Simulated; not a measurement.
Errors in the atomisation enthalpy at 298 K

6 molecules with nitrogen; the atomisation enthalpy at 298 K in kJ/mol, computed less measured. Shapes, held fixed at every level: PBE0-D4/def2-TZVP. Flexible molecules stand in one conformer, not always the lowest. Thermal terms are harmonic and unscaled (PBE0-D4/def2-TZVP); the spin-orbit lowering of the free atoms is taken from their spectra. Programs: an electronic-structure code. Measured values: CRC Handbook of Chemistry and Physics, NIST-JANAF tables.

Levels: A = B3LYP-D4/def2-TZVPP; B = wB97M-V/def2-TZVPP; C = CCSD(T)/CBS estimate.

| molecule | from tabulated heats | A | B | C |
| --- | --- | --- | --- | --- |
| NF3 (nitrogen trifluoride) | 843 | +9 | +22 | -3 |
| C3H4N2 (pyrazole) | 3788 | +28 | +27 | -14 |
| C3H5N (isocyanoethane) | 3571 | +4 | +8 | -19 |
| C3H5N (propanenitrile) | 3661 | +3 | +3 | -17 |
| C4H5N (cyclopropanecarbonitrile) | 4247 | -2 | +9 | -24 |
| C3H7N (cyclopropylamine) | 4072 | +8 | +19 | -8 |

Sum up the errors.


| level | kind | mean error | mean absolute error | worst case |
| --- | --- | --- | --- | --- |
| B3LYP-D4/def2-TZVPP | global hybrid | +8.3 | 9.0 | C3H4N2 |
| wB97M-V/def2-TZVPP | range-separated hybrid | +14.7 | 14.7 | C3H4N2 |
| CCSD(T)/CBS estimate | coupled cluster or CI | -14.2 | 14.2 | C4H5N |

On this set B3LYP-D4/def2-TZVPP has the smallest mean absolute error and wB97M-V/def2-TZVPP the largest. Without C3H4N2 the largest would be that of CCSD(T)/CBS estimate. B3LYP-D4/def2-TZVPP is too high in 5 of 6; wB97M-V/def2-TZVPP is too high in 6 of 6; CCSD(T)/CBS estimate is too low in 6 of 6. The CCSD(T) estimate runs low because cores are frozen (4 to 5 kJ/mol a carbon) and zero-point terms are unscaled, so a functional's lead of this size is partly cancellation. Heats of the atoms come from ATcT where it has them. The levels differ in basis as well as in method. The largest two are near a tie. The CBS estimate extrapolates MP2 from def2-TZVPP and def2-QZVPP and adds CCSD(T) − MP2 in the triple-zeta set or, for some species, extrapolates the CCSD(T) correlation energy itself, cores frozen. The set is small.

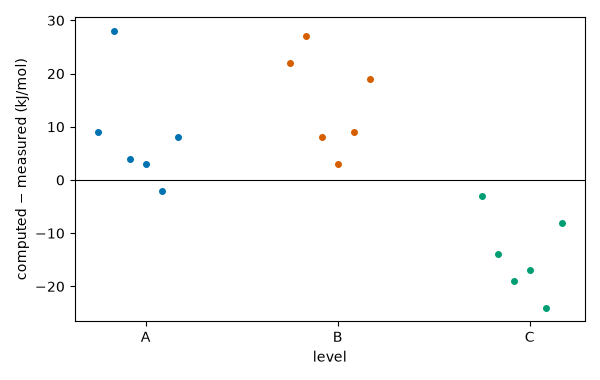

Errors of each level, one point a molecule.

Wall-clock times with 4 to 11 atoms in the input, where recorded: B3LYP-D4/def2-TZVPP single point (6 runs), 1.1 to 2.6 s each; wB97M-V/def2-TZVPP single point (6 runs), 3 to 6.5 s each; PBE0-D4/def2-TZVP vibrational analysis (6 runs), 21 to 79 s each. They ran on 4 threads of various Arm Neoverse and Intel Xeon processors. Launch command: `dft run in.yaml --threads 4 --pin off --events-out ev --progress --plain --max-ram 10444MiB`. The times give a sense of scale, and aren't a controlled comparison. The hosts were shared, and the program was a development build.
